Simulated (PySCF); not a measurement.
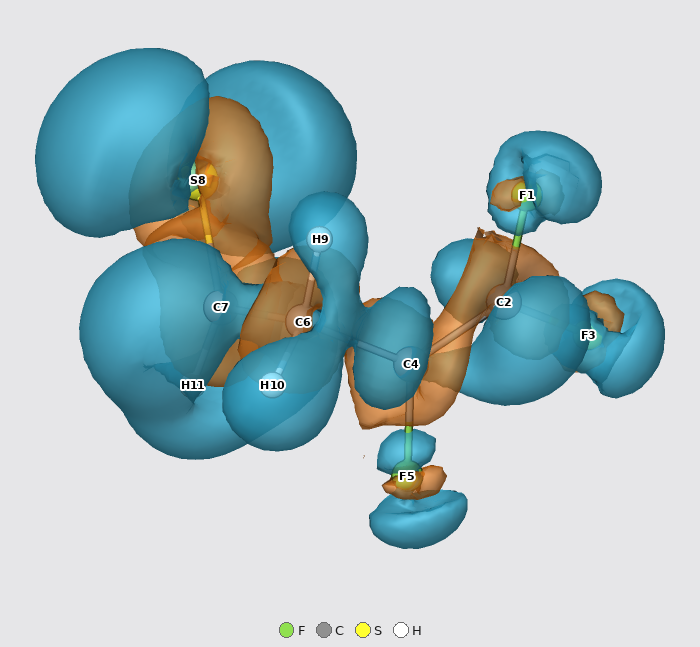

C4H3F3S, charge −1, doublet, SMILES `FC(F)=C(F)C[CH][S-]`. Fukui function f⁻ = ρ(N) − ρ(N−1) at fixed geometry, surfaces at ±0.01 e/Å³ (light blue positive, orange negative).

Method: B3LYP/6-31+G*; geometry: GFN2-xTB; program: PySCF. The highest occupied Kohn–Sham orbital has positive energy, a self-interaction fault of such functionals for anions. No frequency check shows the geometry to be a minimum. GFN2-xTB doesn't know the spin state, so this open-shell geometry is rough.

Cartesian coordinates (Å):

```
F1       1.3421    1.5640    0.7395
C2       1.4380    0.4041    0.0580
F3       2.4093    0.5099   -0.8831
C4       0.6810   -0.6800    0.3090
F5       1.0127   -1.8277   -0.3631
C6      -0.5998   -0.7374    1.0737
C7      -1.6519   -0.7084    0.0148
S8      -2.4400    0.7004   -0.4333
H9      -0.6793    0.1373    1.7189
H10     -0.6364   -1.6561    1.6738
H11     -1.7249   -1.5732   -0.6332
```

> On which atoms does the density change most on removal of an electron?

f⁻ (Hirshfeld-condensed) is largest on S8 (0.42); the vertical detachment energy is 1.11 eV (to the singlet neutral species, which needn't be its lowest state). Condensed values hint at sites of electrophilic attack but needn't mark the atom that reacts. Orbital relaxation makes it negative in places (0.23 e in all).

Cost of the run: 92 s on 1 thread of AMD EPYC (Zen 3), on a shared host, peak memory 0.7 GiB.
